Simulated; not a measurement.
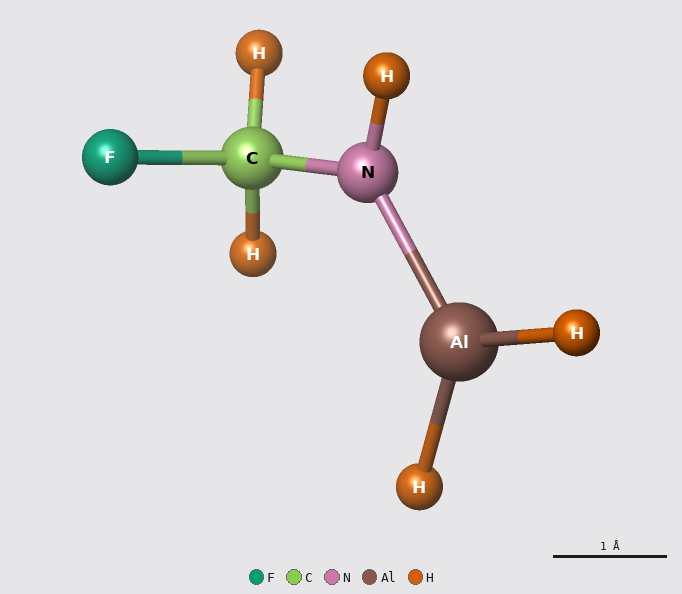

Starting geometry of the run.

Input file:

```yaml
crystal:
  periodic: [false, false, false]
  atoms:
    - {symbol: F, position_ang: [1.013905, 1.593031, 1.054119]}
    - {symbol: C, position_ang: [-0.022351, 1.210507, 0.194703]}
    - {symbol: N, position_ang: [0.288653, 0.030234, -0.507257]}
    - {symbol: Al, position_ang: [-0.201946, -1.624065, -0.061363]}
    - {symbol: H, position_ang: [-0.181880, 2.064807, -0.470473]}
    - {symbol: H, position_ang: [-0.903581, 1.058933, 0.824114]}
    - {symbol: H, position_ang: [0.942991, 0.191415, -1.259718]}
    - {symbol: H, position_ang: [0.369037, -2.811546, -0.934195]}
    - {symbol: H, position_ang: [-1.216328, -1.759517, 1.143071]}
basis:
  gaussian: {orbitals: def2-SVP}
hamiltonian: {xc: {name: PBE}}
md: {timestep: 1 fs, n_steps: 20, ensemble: nvt_nose_hoover, temperature: 300, initial_velocities: maxwell_boltzmann, seed: 924}
```

Command:

```sh
dft run in.yaml --threads 2 --pin off --events-out ev --progress --plain --max-ram 4352MiB
```

What the program printed (its end):

```
mean field -11906.52762292 eV, -437.5568196081 hartree, gradient 2.1e-5 eV, S^2 0.000000; 1 other end points of the search recorded, 0 dependent functions left out
the calculation of the forces begins
reference -11906.52765992 eV, -437.5568209679 hartree; 20, 20 occupied and 65, 65 virtual orbitals, 961 factors
md step    20: t =    20.00 fs  T =   110.3 K  F+E_penalty+E_count = -11906.52762292 eV  E_kin = 0.099794 eV  conserved = -11906.42915261 eV  (27 SCF iters)
Total energy: -11906.52765992 eV, -437.5568209679 hartree
Atom 0 at     1.011548     1.593729     1.113495 Å, force     0.022063    -0.321136    -0.739536 eV/Å
Atom 1 at     0.015563     1.195920     0.173047 Å, force    -0.218999    -0.483291     0.775541 eV/Å
Atom 2 at     0.272756     0.066347    -0.632221 Å, force    -0.075838    -1.199861     0.779768 eV/Å
Atom 3 at    -0.216804    -1.633943    -0.036134 Å, force     0.611349     1.210599     0.018788 eV/Å
Atom 4 at    -0.248247     2.055950    -0.426689 Å, force     0.040084     1.072421    -0.482314 eV/Å
Atom 5 at    -0.844203     0.932972     0.801972 Å, force    -0.521924     0.082948     0.314561 eV/Å
Atom 6 at     0.894008     0.224402    -1.424642 Å, force     0.185913     0.051558    -0.170647 eV/Å
Atom 7 at     0.549408    -2.803317    -0.715792 Å, force     0.074033    -0.507589    -0.371428 eV/Å
Atom 8 at    -1.129469    -1.742674     1.268059 Å, force    -0.116681     0.094352    -0.124733 eV/Å
Dipole moment:    -0.220013    -0.088968    -0.383382 e Å
```

The run converged.

Timing: the run behind this (9 atoms in its input) took 22 s (wall time) on 2 threads of Arm Neoverse V2. The host was shared, so the time is rough. The program was a development build.
